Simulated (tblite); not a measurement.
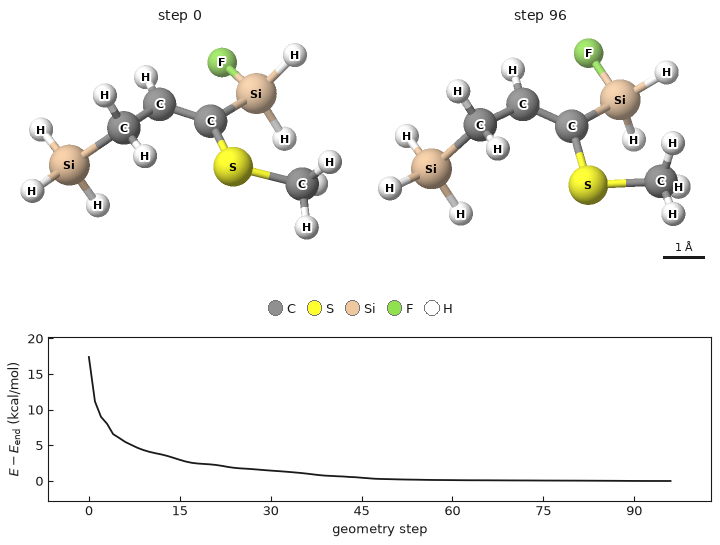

First and last geometry of a relaxation of C$_{4}$H$_{11}$FSSi$_{2}$, with the history of the run. A ball-and-stick model, seen from a free direction.

Level of theory: GFN2-xTB geometry optimisation, gas phase in tblite 0.8.0. 

Question: What do the curves and the structures tell?

Answer: It converged. Over 96 geometry steps the energy falls by 17.4 kcal/mol. An H atom moves most after the best rigid fit: 0.73 Å. Largest moves by element: H 0.73 Å, S 0.58 Å, F 0.54 Å, C 0.22 Å, Si 0.18 Å. Some distances before and after: F–Si 1.695 → 1.611 Å, C–Si 1.870 → 1.914 Å, C–S 1.774 → 1.817 Å, C–H 1.128 → 1.086 Å. Bond angles that change, for instance: C–S–C 114.7° → 102.5°, C–C–C 115.0° → 126.1°, C–C–H 123.9° → 116.1°. Among other motions, groups turn about C–S by about 40°, C–S by about 30°, C–C by about 25°.

The GFN2-xTB geometry optimisation behind this (19 atoms in its input) needed 1.6 s (wall time) on one thread of Arm Neoverse N1, with a peak memory of 0.18 GiB. The host was shared, so the time is rough.
